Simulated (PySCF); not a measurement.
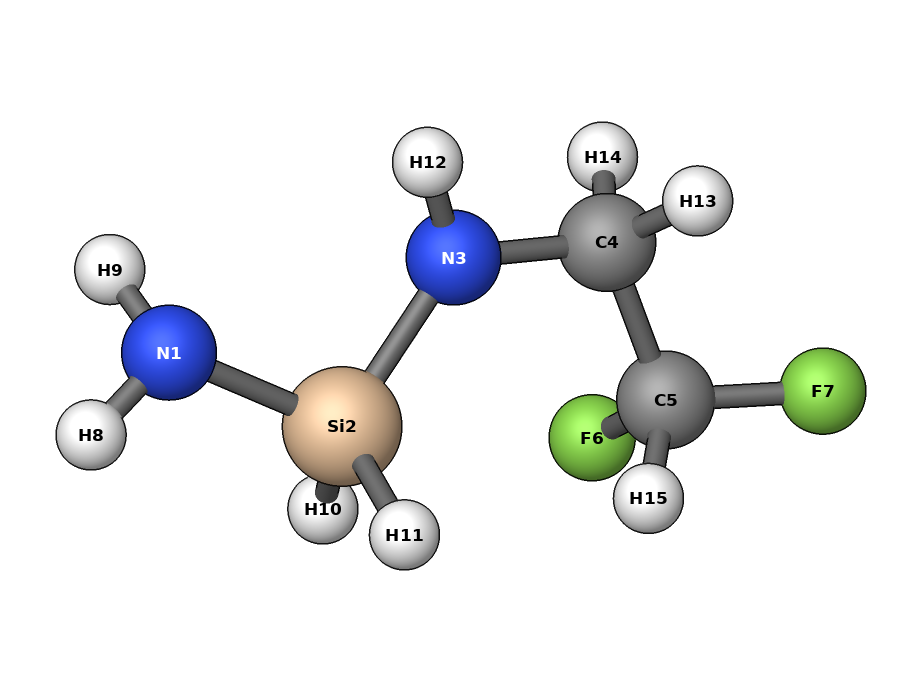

Geometry: an image of a reaction path computed with GFN2-xTB, not a minimum. Level of theory: GIAO PBE0/pcSseg-1 NMR shielding, non-relativistic, gas phase (PySCF 2.14.0). Principal shieldings σ11 ≤ σ22 ≤ σ33, span Ω = σ33 − σ11, skew κ = 3(σiso − σ22)/Ω.

**Which N atom has the most anisotropic shielding?**

N3, with a span of 110 ppm.

Give the shielding tensors of the N atoms.

```tsv
atom	σ11	σ22	σ33	σiso	Ω	κ
N1	218.9	262.9	297.3	259.7	78.3	−0.12
N3	194.9	258.0	304.7	252.5	109.8	−0.15
```

Shieldings and span in ppm.

Timing: the PBE0/pcSseg-1 NMR shielding run behind this (15 atoms in its input) needed 16 s of wall time on one thread of Arm Neoverse V2, with a peak memory of 0.77 GiB. The host was shared with other jobs, which can slow a run.
